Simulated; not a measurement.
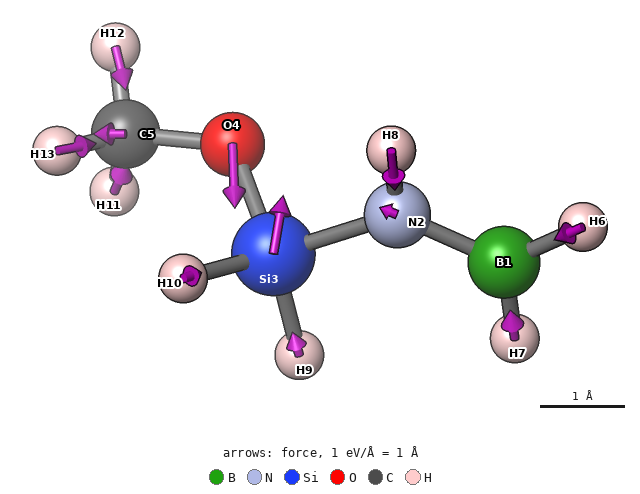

Starting geometry of CH8BNOSi with the computed forces as purple arrows. The picture is a ball-and-stick view, seen at a tilt.

The start comes from PBE-D4/def2-SVP.

The calculation used RKS PBE0-D4/def2-TZVP.

Input
```yaml
crystal:
  periodic: [false, false, false]
  atoms:
    - {symbol: B, position_ang: [-1.585652, 2.088210, 0.853845]}
    - {symbol: N, position_ang: [-0.729615, 0.994565, 1.102202]}
    - {symbol: Si, position_ang: [0.493878, 0.352856, 0.013252]}
    - {symbol: O, position_ang: [0.023572, -1.204456, -0.390702]}
    - {symbol: C, position_ang: [0.866618, -2.149654, -1.019251]}
    - {symbol: H, position_ang: [-2.387696, 2.428994, 1.704734]}
    - {symbol: H, position_ang: [-1.499620, 2.676118, -0.209377]}
    - {symbol: H, position_ang: [-0.831831, 0.516955, 2.004670]}
    - {symbol: H, position_ang: [0.560031, 1.271491, -1.170077]}
    - {symbol: H, position_ang: [1.828272, 0.273145, 0.712163]}
    - {symbol: H, position_ang: [1.048714, -1.901430, -2.090438]}
    - {symbol: H, position_ang: [0.375817, -3.143909, -0.980800]}
    - {symbol: H, position_ang: [1.858012, -2.237483, -0.515222]}
basis:
  gaussian: {orbitals: def2-TZVP}
hamiltonian: {xc: pbe0, dispersion: d4}
relax: {f_tol: 0.005, max_steps: 150}
```

Command:
```bash
dft run in.yaml --threads 4 --pin off --events-out ev --progress --plain --max-ram 10444MiB
```

Q: Is this structure relaxed? If not, where do the atoms go?

A: It isn't relaxed: the largest force vector, on O4, is 0.88 eV/Å. The final displacements follow the starting forces only in part (cosine between the two patterns 0.32). After 12 accepted moves (14 points after the start) the energy has fallen by 0.078 eV. Largest force component: 0.74 eV/Å at the start, 0.0035 eV/Å at the end. The line search rejected the trial steps at points 3, 11 of the run, counted from 0. The atom that moves furthest after the best rigid fit is H7 (0.13 Å). By element the largest moves are H 0.13 Å, B 0.06 Å, C 0.05 Å, Si 0.04 Å, N 0.04 Å, O 0.03 Å. Near-neighbour distances that change, for instance: Si3–O4 1.676 → 1.639 Å, N2–Si3 1.759 → 1.730 Å, B1–H6 1.218 → 1.198 Å, C5–H11 1.115 → 1.095 Å.

Time and hardware: the PBE0-D4/def2-TZVP relaxation behind this (13 atoms in its input) needed 57 s (wall time) on 4 threads of Arm Neoverse V1. The host was shared, and the program was a development build.
